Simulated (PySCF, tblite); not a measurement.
# C₄H₄B₂F₂S: geometry, infrared bands and NMR shifts

What infrared bands and NMR shifts should C₄H₄B₂F₂S (`Bc1cc(B(F)F)cs1`) show?

Programs: tblite 0.8.0 and PySCF 2.14.0, with density-fitted response routines of our own. Each step states its level of theory. These are calculated values for one molecule in the gas phase, unless marked as measured. Atoms are numbered from 0 throughout.

## 1. The molecule as given

13 atoms, charge 0, multiplicity 1; geometry from: force field or distance geometry start.

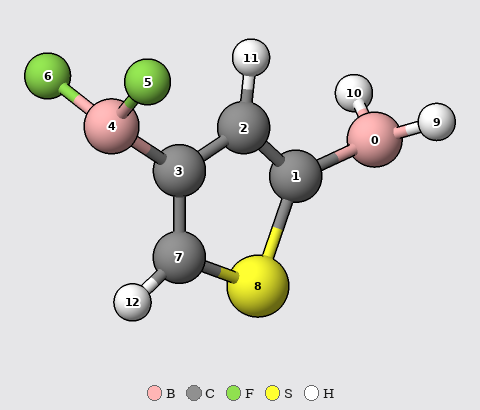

The starting geometry (boron pink, carbon grey, fluorine green, sulfur yellow, hydrogen white), atoms numbered.

## 2. Geometry optimisation with GFN2-xTB

The job: settings as JSON, then the geometry in Å.

```
{"job": {"kind": "relax", "xc": "GFN2-xTB", "basis": "xTB"}, "charge": 0, "multiplicity": 1}
B      2.788700    -0.013300    -0.078700
C      1.254900    -0.423500    -0.188100
C      0.225200     0.389000     0.138000
C     -1.018000    -0.142600    -0.025800
B     -2.357300     0.633500     0.299300
F     -2.493400     1.084300     1.673100
F     -2.657000     1.666200    -0.711000
C     -1.028300    -1.437300    -0.458200
S      0.507700    -2.001800    -0.697200
H      3.241700     0.007800     1.013600
H      3.107700     0.847400    -0.840400
H      0.370900     1.421500     0.487700
H     -1.947100    -2.030800    -0.630000
```

On the command line:

```console
$ OMP_NUM_THREADS=1 python probes_run.py task.json out
```

The driver reads the jobs from task.json and runs them one after another.

Log:

```text
step      E/eV     max force
  0    -701.55010    4.610
  1    -702.39176    2.980
  2    -702.74393    2.317
  3    -702.87082    1.036
  4    -702.98514    0.843
  5    -703.00564    0.567
  6    -703.02220    0.292
  7    -703.03268    0.355
  8    -703.04819    0.344
  9    -703.05775    0.295
 10    -703.06507    0.235
 11    -703.07154    0.244
 12    -703.07767    0.189
 13    -703.08368    0.245
 14    -703.09088    0.293
 15    -703.10091    0.296
 16    -703.11481    0.332
 17    -703.13178    0.393
 18    -703.15007    0.389
 19    -703.16881    0.415
 20    -703.18516    0.308
 21    -703.19514    0.209
 22    -703.20049    0.185
 23    -703.20433    0.172
 24    -703.20840    0.162
 25    -703.21293    0.194
 26    -703.21765    0.237
 27    -703.22259    0.186
 28    -703.22992    0.303
 29    -703.23887    0.336
 30    -703.24775    0.275
 31    -703.25807    0.324
 32    -703.26867    0.329
 33    -703.28099    0.327
 34    -703.29477    0.309
 35    -703.28459    0.798
 36    -703.31330    0.275
 37    -703.32241    0.263
 38    -703.34550    0.511
 39    -703.36326    0.359
 40    -703.38019    0.396
 41    -703.40321    0.565
 42    -703.41534    0.270
 43    -703.42337    0.272
 44    -703.43772    0.234
 45    -703.44533    0.209
 46    -703.46067    0.234
 47    -703.46655    0.258
 48    -703.47350    0.290
 49    -703.48125    0.205
 50    -703.49326    0.185
 51    -703.49622    0.199
 52    -703.50025    0.225
 53    -703.50568    0.240
 54    -703.51377    0.359
 55    -703.52153    0.227
 56    -703.52655    0.173
 57    -703.53147    0.186
 58    -703.53653    0.183
 59    -703.54191    0.225
 60    -703.54613    0.197
 61    -703.55135    0.250
 62    -703.55624    0.187
 63    -703.56131    0.167
 64    -703.56343    0.208
 65    -703.57023    0.286
 66    -703.57661    0.353
 67    -703.58692    0.298
 68    -703.59025    0.643
 69    -703.60481    0.446
 70    -703.61411    0.447
 71    -703.63109    0.720
 72    -703.63908    0.323
 73    -703.64826    0.172
 74    -703.65349    0.357
 75    -703.65694    0.220
 76    -703.66066    0.117
 77    -703.66202    0.124
 78    -703.66368    0.141
 79    -703.66550    0.176
 80    -703.66816    0.209
 81    -703.67113    0.134
 82    -703.67356    0.194
 83    -703.67586    0.134
 84    -703.67713    0.087
 85    -703.67831    0.050
 86    -703.67867    0.043
 87    -703.67882    0.045
 88    -703.67902    0.043
 89    -703.67946    0.044
 90    -703.67995    0.060
 91    -703.68049    0.079
 92    -703.68106    0.090
 93    -703.68179    0.084
 94    -703.68259    0.057
 95    -703.68313    0.042
 96    -703.68335    0.031
 97    -703.68346    0.031
 98    -703.68357    0.025
 99    -703.68369    0.030
100    -703.68380    0.031
101    -703.68388    0.029
102    -703.68395    0.022
103    -703.68402    0.025
104    -703.68409    0.020
105    -703.68415    0.023
106    -703.68420    0.026
107    -703.68424    0.024
108    -703.68430    0.025
109    -703.68438    0.021
110    -703.68447    0.025
111    -703.68454    0.017
112    -703.68458    0.009
```

Relaxation path: (not every step is listed)

```csv
step,energy from step 0 (eV),largest force (eV/Å)
0,0.0000,4.6100
1,-0.8417,2.9798
2,-1.1938,2.3172
3,-1.3207,1.0360
4,-1.4350,0.8432
5,-1.4555,0.5671
6,-1.4721,0.2918
7,-1.4826,0.3552
8,-1.4981,0.3438
17,-1.5817,0.3935
26,-1.6676,0.2373
35,-1.7345,0.7975
44,-1.8876,0.2340
53,-1.9556,0.2400
62,-2.0061,0.1868
71,-2.0810,0.7204
80,-2.1181,0.2089
89,-2.1294,0.0444
98,-2.1335,0.0252
107,-2.1341,0.0236
108,-2.1342,0.0253
109,-2.1343,0.0208
110,-2.1344,0.0251
111,-2.1344,0.0172
112,-2.1345,0.0092
```

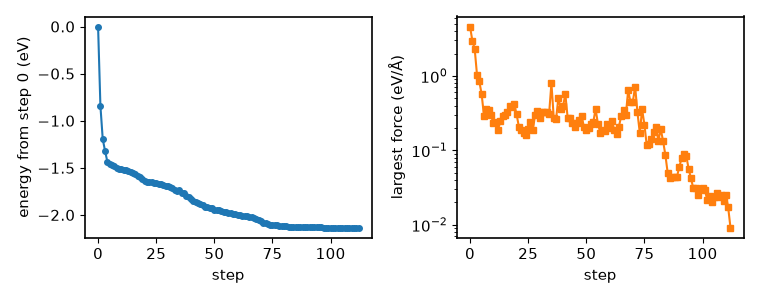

Energy and force, step by step.

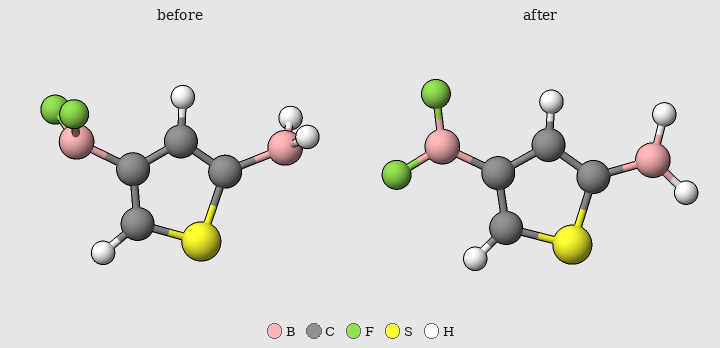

The geometry before (left) and after (right).

Close pairs (by a distance rule), those that changed most:

```csv
bond,before (Å),after (Å),change (Å)
B4–F6,1.475,1.322,-0.154
B4–F5,1.452,1.320,-0.132
B0–C1,1.591,1.523,-0.068
C1–S8,1.819,1.753,-0.066
C2–C3,1.362,1.417,+0.055
C7–S8,1.654,1.695,+0.041
C3–B4,1.582,1.541,-0.041
C7–H12,1.107,1.073,-0.034
```

The end geometry stands in the next job.

## 3. Vibrational analysis with GFN2-xTB

The job: settings as JSON, then the geometry in Å.

```
{"job": {"kind": "ir", "xc": "GFN2-xTB", "basis": "xTB"}, "charge": 0, "multiplicity": 1}
B      2.791929    -0.061910     0.031590
C      1.291385    -0.300292    -0.075730
C      0.258571     0.564469     0.199645
C     -1.041440     0.039643    -0.007874
B     -2.358423     0.804729     0.227533
F     -2.398631     2.056586     0.644934
F     -3.547126     0.262354     0.026953
C     -0.967732    -1.266193    -0.453117
S      0.622964    -1.829309    -0.614063
H      3.541235    -0.908473    -0.260503
H      3.173369     0.976113     0.406233
H      0.425173     1.569242     0.546076
H     -1.795662    -1.906473    -0.689406
```

Log:

```text
mode    cm-1     km/mol
  1      55.1      0.07
  2     102.3      1.31
  3     106.5      2.41
  4     190.2      1.63
  5     239.0      0.38
  6     255.1      0.28
  7     307.1      8.10
  8     393.6      0.48
  9     437.2     12.68
 10     505.8     32.81
 11     530.8      9.90
 12     553.6     15.26
 13     618.8     58.93
 14     661.4      1.97
 15     772.2      2.87
 16     813.4    144.36
 17     839.3     12.23
 18     844.6      0.01
 19     867.8     13.04
 20     893.1     15.15
 21    1067.6      5.16
 22    1094.5     45.47
 23    1153.8      3.08
 24    1206.2     49.16
 25    1238.6    535.51
 26    1262.4    308.75
 27    1359.0    107.12
 28    1417.1    230.22
 29    1504.4    250.36
 30    2653.0    118.19
 31    2693.8    102.75
 32    3130.8      6.65
 33    3154.7      0.45
```

The strongest bands and the atoms that carry them (share of the mass-weighted mode):

```csv
cm⁻¹,km/mol,atoms
813,144.4,"H9 35 %, H10 33 %, B0 27 %"
1239,535.5,"B4 48 %, F6 13 %"
1262,308.8,"B4 71 %, F5 18 %"
1359,107.1,"C3 56 %, C2 21 %"
1417,230.2,"C3 37 %, C1 23 %, C7 17 %, B4 11 %"
1504,250.4,"C2 34 %, C1 31 %, C3 18 %, C7 10 %"
2653,118.2,"H10 49 %, H9 47 %"
2694,102.8,"H9 46 %, H10 43 %, B0 11 %"
```

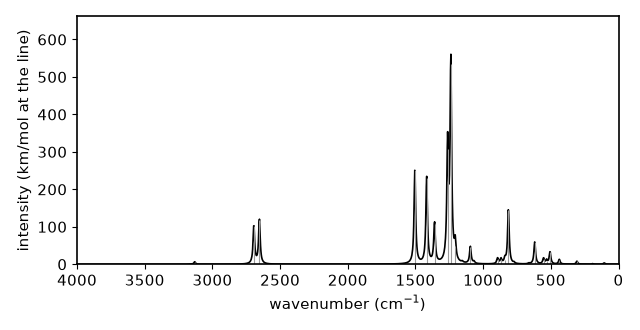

The infrared spectrum from these modes, unscaled. Lines are broadened to a width of 14 cm⁻¹ (Lorentzian).

## 4. Nuclear shieldings: PBE0/pcSseg-1

Settings changed since step 3:

```diff
@@ -1,2 +1,2 @@
-{"job": {"kind": "ir", "xc": "GFN2-xTB", "basis": "xTB"}, "charge": 0, "multiplicity": 1}
+{"job": {"kind": "nmr", "xc": "PBE0", "basis": "pcSseg-1"}, "charge": 0, "multiplicity": 1}
 B      2.791929    -0.061910     0.031590
```

Method: GIAO PBE0/pcSseg-1 NMR shielding, non-relativistic, gas phase.

Log:

```text
coarse grid: 12792 points
cycle   1  E = -801.7514850285  dE =  1.411e+00  |g| = 6.422e-01  |ddm| = 3.609e+00
cycle   2  E = -801.6907948993  dE =  6.069e-02  |g| = 9.032e-01  |ddm| = 9.993e-01
cycle   3  E = -801.8248195746  dE = -1.340e-01  |g| = 8.714e-02  |ddm| = 6.225e-01
cycle   4  E = -801.8260397238  dE = -1.220e-03  |g| = 5.538e-02  |ddm| = 1.282e-01
cycle   5  E = -801.8268409786  dE = -8.013e-04  |g| = 1.248e-02  |ddm| = 6.323e-02
cycle   6  E = -801.8268833098  dE = -4.233e-05  |g| = 4.005e-03  |ddm| = 1.687e-02
cycle   7  E = -801.8268870321  dE = -3.722e-06  |g| = 1.449e-03  |ddm| = 4.915e-03
final grid: 123696 points
cycle   8  E = -801.8889832159  dE = -5.743e-05  |g| = 7.807e-03  |ddm| = 3.176e-02
cycle   9  E = -801.8889665503  dE =  1.667e-05  |g| = 1.107e-02  |ddm| = 1.751e-02
cycle  10  E = -801.8889976604  dE = -3.111e-05  |g| = 1.235e-03  |ddm| = 1.213e-02
cycle  11  E = -801.8889980490  dE = -3.885e-07  |g| = 5.368e-04  |ddm| = 1.913e-03
cycle  12  E = -801.8889981201  dE = -7.109e-08  |g| = 1.025e-04  |ddm| = 5.063e-04
cycle  13  E = -801.8889981220  dE = -1.938e-09  |g| = 5.407e-05  |ddm| = 1.267e-04
cycle  14  E = -801.8889981227  dE = -7.115e-10  |g| = 1.399e-05  |ddm| = 5.973e-05
converged SCF energy = -801.8889981227

GIAO shielding tensors (ppm)
atom      isotropic    diamagn.    paramagn.     s11        s22        s33       span
  0 B       37.930     190.732    -152.802    -14.366     -2.451    130.608    144.974
  1 C       27.278     259.576    -232.299    -52.359     -0.036    134.228    186.586
  2 C       26.032     252.107    -226.074    -56.126     -3.995    138.218    194.344
  3 C       52.769     255.653    -202.884    -13.138     22.282    149.163    162.302
  4 B       78.133     194.857    -116.724     70.298     78.575     85.527     15.229
  5 F      259.893     468.384    -208.492    104.567    307.315    367.796    263.229
  6 F      259.099     466.548    -207.450    101.647    305.178    370.470    268.823
  7 C       17.966     260.187    -242.221    -94.119      6.500    141.517    235.636
  8 S      191.023    1057.071    -866.048     39.529    170.594    362.945    323.416
  9 H       24.852      29.058      -4.207     19.995     25.838     28.722      8.727
 10 H       24.586      29.381      -4.794     20.115     25.896     27.748      7.632
 11 H       23.191      33.080      -9.890     20.001     22.855     26.715      6.714
 12 H       22.896      31.210      -8.315     20.332     21.469     26.887      6.555
```

Run time: 49 s. Hardware: 1 thread of Arm Neoverse N1, shared host; peak memory 0.81 GiB.

The references, computed at this level on geometries of the same kind, shield at (ppm): ¹H TMS 31.72, ¹³C TMS 186.9, ¹⁹F CFCl3 170.9, ¹¹B BF3·OEt2 100.1, ³³S CS2 504. Their shielding less the atom's gives the shift. The references are single molecules in the gas phase, so shifts against H2O, NH3, PH3, H3PO4 or CFCl3 are not on the usual liquid scales and can be off by tens of ppm. Atoms listed in one row are averaged.

```csv
atoms,environment,σ (ppm),δ (ppm),δ scaled to CDCl3
C7,aromatic CH next to the ring sulfur,18.0,169.0,158.6
C2,aromatic CH,26.0,160.9,155.1
C1,substituted aromatic carbon next to the ring sulfur,27.3,159.6,149.5
C3,substituted aromatic carbon,52.8,134.2,129.0
H12,hydrogen on an aromatic CH next to the ring sulfur,22.90,8.82,8.42
H11,hydrogen on an aromatic CH,23.19,8.53,8.14
"H9, H10",hydrogen on a boron bonded to C,24.72,7.00,–
B0,"boron bonded to C, 2 H",37.9,62.1,–
B4,"boron bonded to C, 2 F",78.1,21.9,–
"F5, F6",fluorine bonded to B,259.5,-88.5,–
S8,aromatic ring sulfur,191,313,–
```

The scaled column applies a straight-line fit of computed shieldings to shifts measured in CDCl3, with any fitted terms for Cl, Br or S neighbours, and one for carbons that bear F (root-mean-square error 0.16 ppm for H, 1.9 ppm for C).

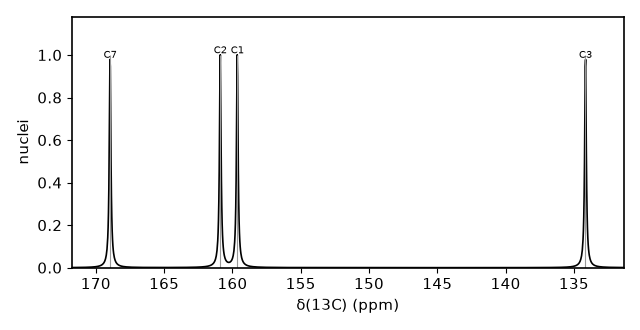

¹³C lines at the computed shifts, without couplings. Lines are broadened to a width of 0.14 ppm (Lorentzian).

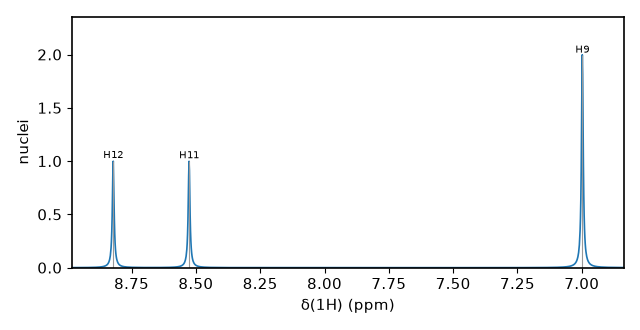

¹H lines at the computed shifts, without couplings. Lines are broadened to a width of 0.01 ppm (Lorentzian).

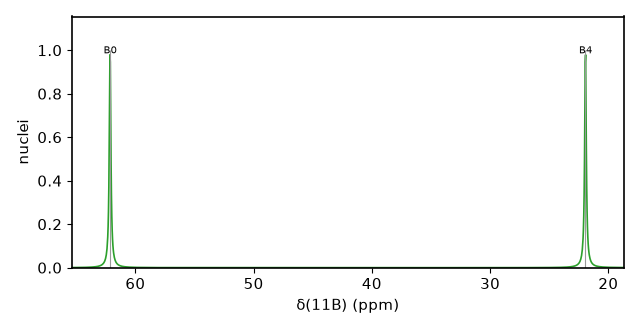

¹¹B lines at the computed shifts, without couplings. Lines are broadened to a width of 0.16 ppm (Lorentzian).

The run also stored atomic charges by several schemes (e):

```csv
atoms,Mulliken,IAO,Hirshfeld,ESP fit
B0,0.29,-0.02,0.11,0.18
C1,-0.49,-0.27,-0.10,-0.02
C2,-0.01,-0.09,-0.03,-0.15
C3,-0.24,-0.23,-0.11,-0.28
B4,0.77,0.72,0.30,0.78
"F5, F6",-0.29,-0.32,-0.14,-0.31
C7,-0.24,-0.26,-0.04,-0.14
S8,0.33,0.39,0.15,0.04
```

Hirshfeld charges:

B0 0.11; C1 -0.10; C2 -0.03; C3 -0.11; B4 0.30; F5 -0.14; F6 -0.14; C7 -0.04; S8 0.15; H9 -0.06; H10 -0.05; H11 0.06; H12 0.06

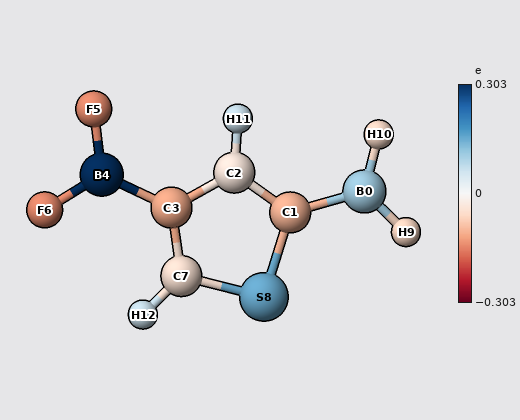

Hirshfeld charges, as colours on the atoms.

Mayer bond orders: B0–C1 1.05, C1–C2 1.50, C2–C3 1.28, C3–B4 0.95, B4–F5 1.12, B4–F6 1.12, C3–C7 1.44, C7–S8 1.29, S8–C1 1.11.

Ring of atoms C1, C2, C3, C7, S8: NICS(0) -10.4, NICS(1) -11.4, NICS(1)zz -26.8 ppm (means of both faces).

## 5. Results

| quantity | value |
| --- | --- |
| strongest single infrared mode (GFN2-xTB) | 1239 cm⁻¹, 536 km/mol |
| zero-point energy (GFN2-xTB) | 47.1 kcal/mol |
| ¹³C shifts against TMS (PBE0/pcSseg-1) | 169.0, 160.9, 159.6, 134.2 ppm |
| ¹H shifts against TMS (PBE0/pcSseg-1, means over atoms taken as alike) | 8.82, 8.53, 7.00 ppm |
| ¹¹B shifts against BF3·OEt2 (PBE0/pcSseg-1) | 62.1, 21.9 ppm |
| ¹⁹F shifts against CFCl3 (PBE0/pcSseg-1, means over atoms taken as alike) | -88.5 ppm |
| ³³S shifts against CS2 (PBE0/pcSseg-1) | 313 ppm |

**Reading.** The optimisation took 112 steps and gained 2.134 eV; among the close pairs (by a distance rule), B4–F6 changed most, from 1.475 to 1.322 Å. All 33 modes are real, so the xTB geometry is a minimum. The strongest single mode, at 1239 cm⁻¹, is spread over many atoms; the largest shares are those of B4, F6. Unscaled tight-binding wavenumbers are off by several per cent, some by more. Its intensities can rank the bands wrongly. At PBE0/pcSseg-1: The largest span, 323 ppm, is at S8, where the paramagnetic term is -866 ppm. NICS(1)zz of -27 ppm above the planar ring from C1 marks a diatropic (aromatic) ring current.
